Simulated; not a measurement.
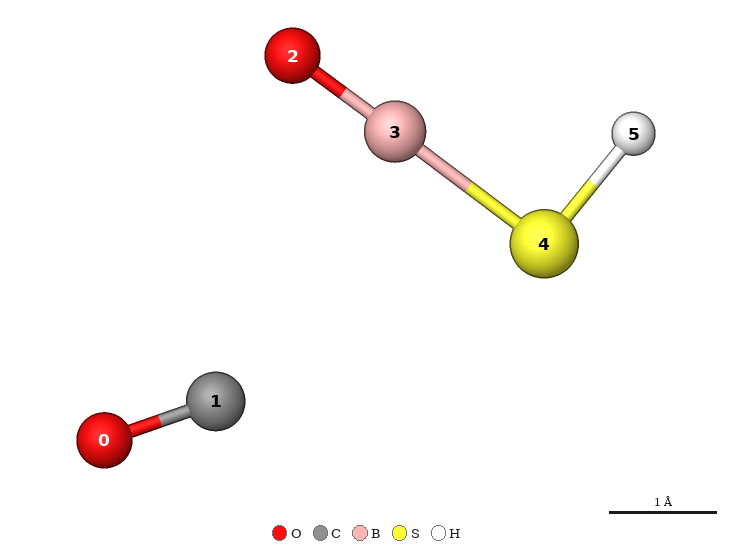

Starting geometry of the run. Atoms are numbered from 0, in the order of the input.

The calculation was set up as follows.

```yaml
crystal:
  periodic: [false, false, false]
  atoms:
    - {symbol: O, position_ang: [1.622709, -2.408538, 1.254376]}
    - {symbol: C, position_ang: [1.342609, -1.371234, 0.930806]}
    - {symbol: O, position_ang: [-1.514539, -0.723506, -0.697132]}
    - {symbol: B, position_ang: [-0.839711, 0.256917, -0.503007]}
    - {symbol: S, position_ang: [0.157363, 1.683484, -0.212547]}
    - {symbol: H, position_ang: [-0.726431, 2.498777, -0.818696]}
basis:
  gaussian: {orbitals: def2-SVP}
hamiltonian: {xc: {name: revPBE}}
md: {timestep: 0.5 fs, n_steps: 30, ensemble: nvt_nose_hoover, temperature: 1500, initial_velocities: maxwell_boltzmann, seed: 121}
```

It was started with:

```sh
dft run in.yaml --threads 2 --pin off --events-out ev --progress --plain --max-ram 4352MiB
```

What the program printed (its end):

```
mean field -16648.57329614 eV, -611.8237838249 hartree, gradient 2.5e-5 eV, S^2 0.000000; 1 other end points of the search recorded, 0 dependent functions left out
the calculation of the forces begins
reference -16648.57333226 eV, -611.8237851521 hartree; 22, 22 occupied and 57, 57 virtual orbitals, 861 factors
md step    30: t =    15.00 fs  T =  1279.8 K  F+E_penalty+E_count = -16648.57329614 eV  E_kin = 0.661704 eV  conserved = -16647.91326568 eV  (29 SCF iters)
Total energy: -16648.57333226 eV, -611.8237851521 hartree
Atom 0 at     1.807968    -2.468419     1.328693 Å, force     1.155949    -1.682183     0.686522 eV/Å
Atom 1 at     1.175542    -1.609451     0.965553 Å, force    -1.023348     1.637014    -0.618907 eV/Å
Atom 2 at    -1.480063    -0.655135    -0.691679 Å, force    -1.401877    -1.914576    -0.439158 eV/Å
Atom 3 at    -0.844158     0.347940    -0.534499 Å, force     0.265989     0.181531     0.112757 eV/Å
Atom 4 at     0.119166     1.737119    -0.268886 Å, force     1.495949     1.209791     0.310318 eV/Å
Atom 5 at    -0.960795     2.520484    -0.369224 Å, force    -0.492662     0.568423    -0.051532 eV/Å
Dipole moment:     0.181393     0.493596     0.102708 e Å
```

The calculation finished and met its thresholds.

Run time: the calculation behind this (6 atoms in its input) took 21 s of wall time on 2 threads of AMD EPYC 7B13. The host was shared, and the program was a development build.
